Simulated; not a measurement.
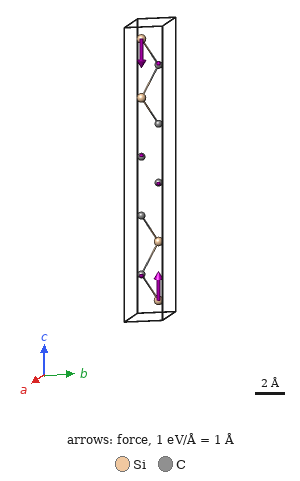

Starting geometry of solid Si2C3 (a generated structure, set up in P-3m1) (coarse preliminary run) with the computed forces as purple arrows. A ball-and-stick model of the cell of the calculation, seen slightly off an axis.

These are results of DFT PBE, scalar-relativistic, plane waves, PAW, not measurements. Set-up: plane-wave cutoff 420 eV; k-point mesh 6 × 6 × 1; occupations gaussian; smearing width 0.1 eV; no spin polarisation; cell and atoms relaxed; force threshold 0.04 eV/Å; at most 70 steps.

**Is this structure relaxed? If not, where do the atoms go?**

It isn't relaxed: the largest force vector, on Si atoms, is 2.15 eV/Å. The final displacements have little in common with the starting forces (cosine between the two patterns 0.15). The largest moves relative to the cell, 1.73 Å, are those of Si atoms. By element the largest moves are Si 1.73 Å, C 1.24 Å. The drawn cell changes as follows: a = b 2.726 → 2.662 Å (−2.3 %), c 21.397 → 20.909 Å (−2.3 %); the volume changes by −6.8 %. Among the contacts that change: C–Si 2.656 → 5.292 Å, Si–Si 4.279 → 2.424 Å, C–C 2.656 → 1.537 Å, C–Si 2.656 → 1.898 Å. New near contacts form: C–C (2.66 → 1.54 Å). The space group stays P-3m1 (No. 164). After 23 accepted moves (24 points after the start) the energy has fallen by 2577 meV per atom. The largest force component goes from 2.1 to 0.024 eV/Å. Pressure: −21.02 GPa at the start and −0.12 GPa at the end. At 1 point the geometry stayed and the basis and grid were re-selected for the new cell (energy shift of 1.1 meV per atom at most each time).

Limits of the set-up: the k-point mesh may be coarse for a cell with partly filled bands.

The PBE cell relaxation behind this (10 atoms in its input) needed 1.9 min (wall time) on one thread of Intel Xeon at 2.7 GHz, with a peak memory of 0.4 GiB. Command: `dft run input.yaml --threads 1 --pin off --max-ram 2560MiB --backend cpu --events-out ev --progress --plain --runs-dir out`. The host was shared with other jobs. The program was a development build.
